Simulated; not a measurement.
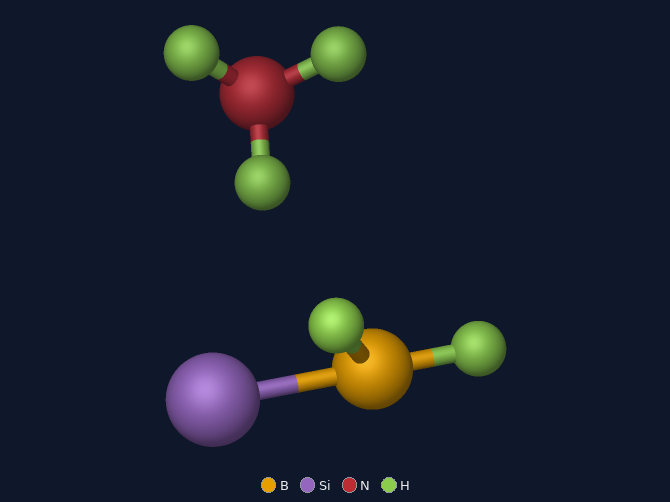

The species has charge −1 and is a spin singlet. The computed structure is the end point of a PBE0-D4/def2-TZVPD optimisation. No frequency run is at hand to confirm it as a minimum. Properties computed with RKS PBE-D4/def2-TZVPPD.

Estimate the dispersion correction.

−12.0 kJ/mol.

Time and hardware: the PBE-D4/def2-TZVPPD run behind this (8 atoms in its input) took 2.3 s of wall time on 2 threads of Arm Neoverse V1. The host was shared, and the program was a development build.
